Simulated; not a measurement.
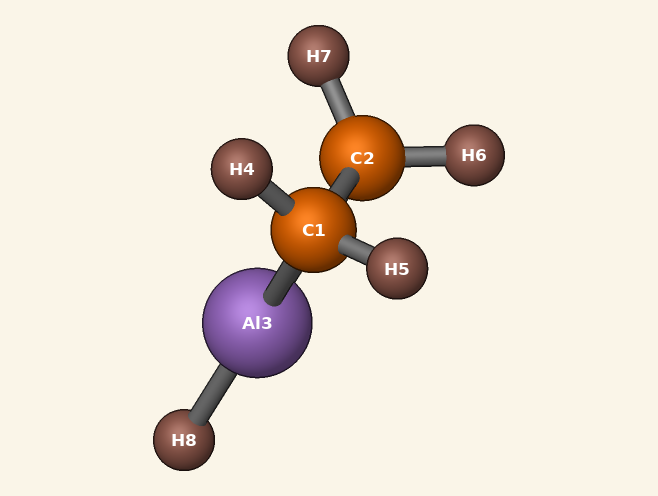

The questions are on Mulliken charges. The geometry was computed by an optimisation with PBE0-D4/def2-TZVP. No frequency run is at hand to confirm it as a minimum. Method: RKS PBE0-D4/def2-TZVP.

List the Mulliken charges.

```csv
atom,value (e)
C1,−0.41
C2,−0.41
Al3,0.37
H4,0.13
H5,0.13
H6,0.13
H7,0.13
H8,−0.06
```

Mulliken values depend strongly on the basis set and can even reverse the polarity of a bond.

Cost: the PBE0-D4/def2-TZVP relaxation behind this (8 atoms in its input) needed 13 s on 2 threads of Intel Xeon 6975P-C. The host was shared, and the program was a development build.
